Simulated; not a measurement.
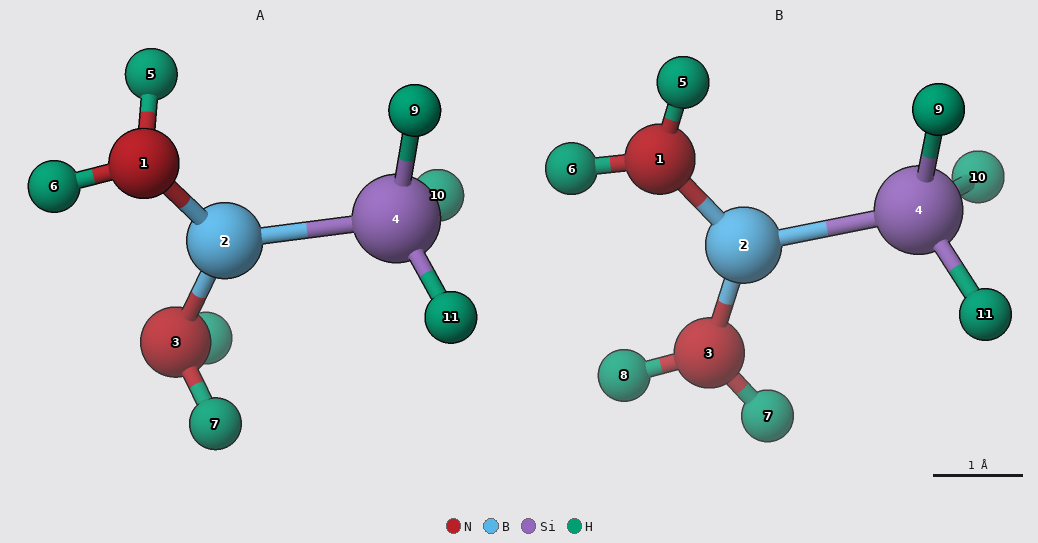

Two geometries of BSiN2H7, drawn at one scale. One is the start of a relaxation, the other its converged end. Style: ball-and-stick. Shown at a tilt.

Method: UKS PBE0/def2-SVP. Settings: collinear spin; force threshold 0.02 eV/Å; at most 50 steps.

**Which one is relaxed?**

Structure B is the relaxed one. The run was meant to prepare an end point of a later path (hydrogen shift) calculation, from a guessed geometry; whether the relaxed structure still is that end point isn't judged here. H8 moves most after the best rigid fit: 1.47 Å. By element the largest moves are H 1.47 Å, N 0.47 Å, B 0.14 Å, Si 0.10 Å. Among the contacts that change: Si4–H11 1.385 → 1.502 Å, N3–H7 1.103 → 1.009 Å, B2–N3 1.501 → 1.414 Å, N1–H5 1.090 → 1.009 Å. Among the angles between lasting bonds that change: B2–N3–H7 107.2° → 123.1°, B2–N1–H5 108.5° → 122.8°, B2–N3–H8 109.7° → 123.7°. The energy falls by 1.769 eV in 11 accepted moves (12 points after the start). The largest force component goes from 2.9 to 0.011 eV/Å. The line search rejected the trial step at point 10 of the run, counted from 0.

Timing: the PBE0/def2-SVP relaxation behind this (11 atoms in its input) took 35 s on 2 threads of Arm Neoverse V2, with a peak memory of 0.25 GiB. Launch command: `dft run input.yaml --threads 2 --pin off --max-ram 3072MiB --backend cpu --events-out ev --progress --plain --runs-dir out`. The host was shared with other jobs. The program was a development build.
